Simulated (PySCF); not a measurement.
```xyz
18

C    -2.4757    1.4213    0.1091
C    -2.0175    0.2170   -0.1011
C    -2.1398   -1.2210    0.0020
C    -0.9084   -0.5946   -0.6798
B     0.4529   -0.5264    0.0295
C     1.7800   -0.3241   -0.8171
C     2.8872    0.4207   -0.0847
Cl    2.3364    2.0646    0.3501
H    -1.9301    2.2989   -0.1965
H    -3.4227    1.5842    0.5987
H    -2.8519   -1.7337   -0.6294
H    -1.9924   -1.6886    0.9651
H    -0.9278   -0.6388   -1.7658
H     0.5127   -0.6197    1.1963
H     1.5852    0.1807   -1.7660
H     2.1741   -1.3131   -1.0767
H     3.1506   -0.0719    0.8511
H     3.7785    0.5507   -0.6999
```

Geometry: GFN2-xTB.

Computed with PySCF, wB97X-D/def2-SVPD, SCF density, gas phase.

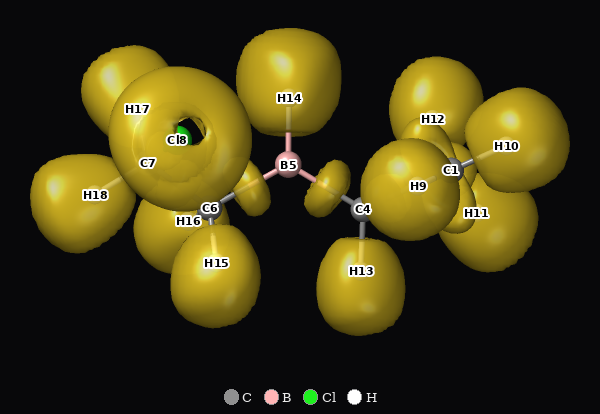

C6H10BCl. Isosurface of the ELF at 0.8 (yellow), seen from one side. Only the valence region is drawn (cores and ρ < 0.01 e/Å³ removed).

**Where are the electrons localised?**

The surface consists of two regions between bonded B–C atoms (shared pairs), five regions between bonded C–C atoms (shared pairs), one region between bonded C–Cl atoms (shared pairs), ten regions around hydrogen nuclei and one ring or bowl of non-bonding electrons around Cl.

Values along some short contacts:
C–C (1.31 Å): the ELF peaks at about 0.90 between the atoms: a multiple bond. C–B (1.54 Å): the ELF peaks at about 0.95 between the atoms; localised, covalent bonding.

Cost: the TDDFT wB97X-D/def2-SVPD run behind this (18 atoms in its input) took 2.3 min on one thread of Arm Neoverse N1, with a peak memory of 1.1 GiB. The host was shared with other jobs, which can slow a run.
